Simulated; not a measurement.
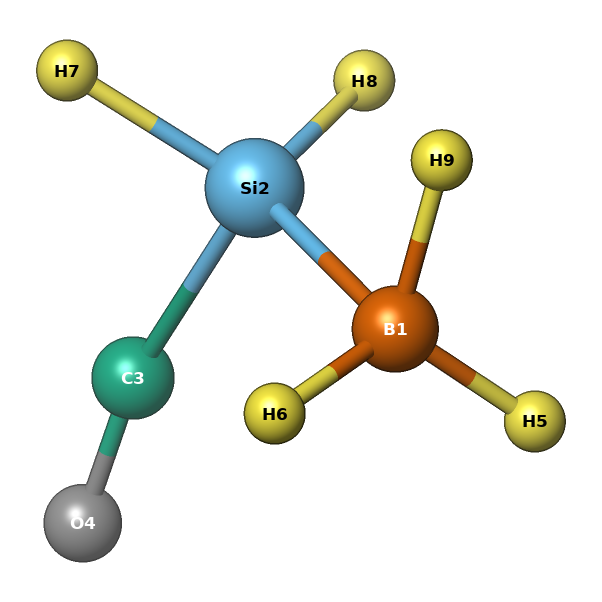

Numbered structure. The computed structure is the end point of a PBE-D4/def2-SVP optimisation. No frequency run is at hand to confirm it as a minimum.

Q: Which bond is the longest?

A: B1–Si2, 1.990 Å.

Timing: the run behind this (9 atoms in its input) took 23 s on 2 threads of Arm Neoverse V2. The host was shared, so the time is rough. The program was a development build.
